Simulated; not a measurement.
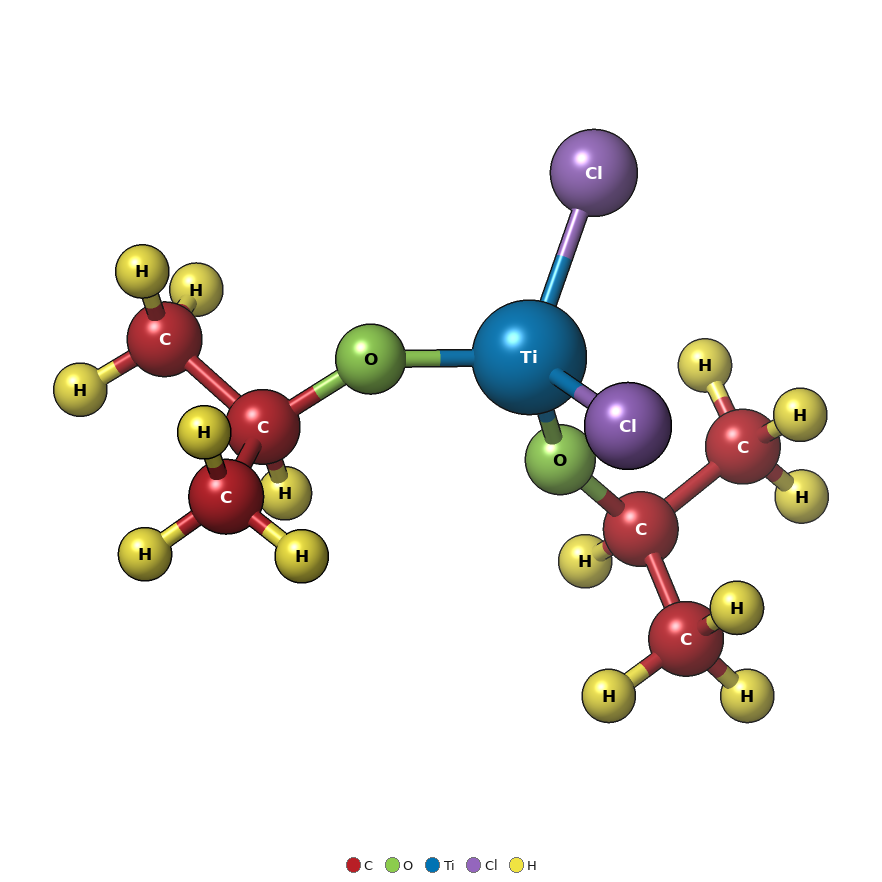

Charge 0, singlet. The geometry was computed by an optimisation with PBE-D4/def2-SVP. No frequency run is at hand to confirm it as a minimum. Level of theory: RKS PBE-D4/def2-SVP.

Estimate the dispersion correction.

−69.1 kJ/mol.

What is the dipole moment?

4.17 D.

Timing: the run behind this (25 atoms in its input) needed 61 s on one NVIDIA H100 GPU, with 11 threads of AMD EPYC 7R13. The host was shared with other jobs. The program was a development build.
